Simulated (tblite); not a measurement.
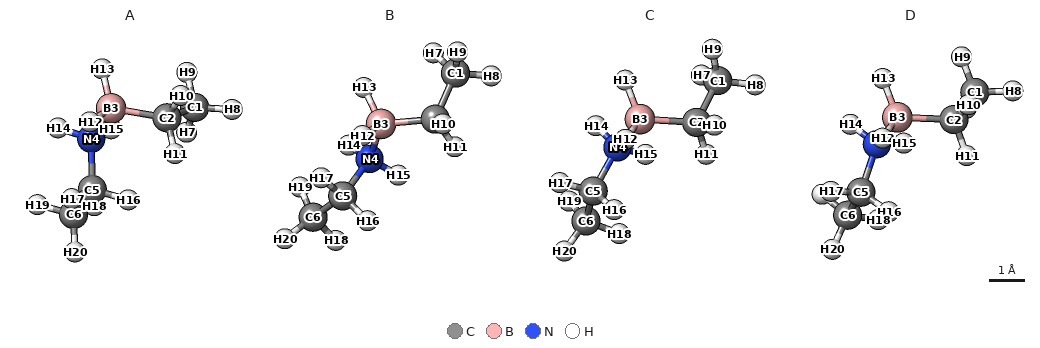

4 geometries from one relaxation of C₄H₁₄BN, in shuffled order. Style: ball-and-stick. Shown from a free direction.

Theory: tblite, GFN2-xTB geometry optimisation, gas phase. 

Q: Put them in the order of the run, from the start to the converged end.

A: B, C, D, A. They are steps 0, 93, 157, 221, at +113.0 kJ/mol, +12.8 kJ/mol, +4.81 kJ/mol relative to the last. After 221 geometry steps the energy has fallen by 113.0 kJ/mol. The atom that moves furthest after the best rigid fit is H7 (2.38 Å). Largest moves by element: H 2.38 Å, C 1.11 Å, N 0.86 Å, B 0.77 Å. Near-neighbour distances that change, for instance: B3–N4 1.497 → 1.649 Å, C2–B3 1.591 → 1.628 Å, C1–C2 1.496 → 1.531 Å, C1–H9 1.120 → 1.089 Å. Among the angles between lasting bonds that change: B3–N4–H15 114.9° → 105.1°, B3–N4–C5 107.4° → 116.2°, C2–B3–N4 114.4° → 107.8°. Among other motions, groups turn about C2–B3 by about 60°, B3–N4 by about 50°, C1–C2 by about 45°.

Timing: the GFN2-xTB geometry optimisation behind this (20 atoms in its input) needed 2.3 s (wall time) on one thread of Arm Neoverse N1, with a peak memory of 0.18 GiB. The host was shared, so the time is rough.
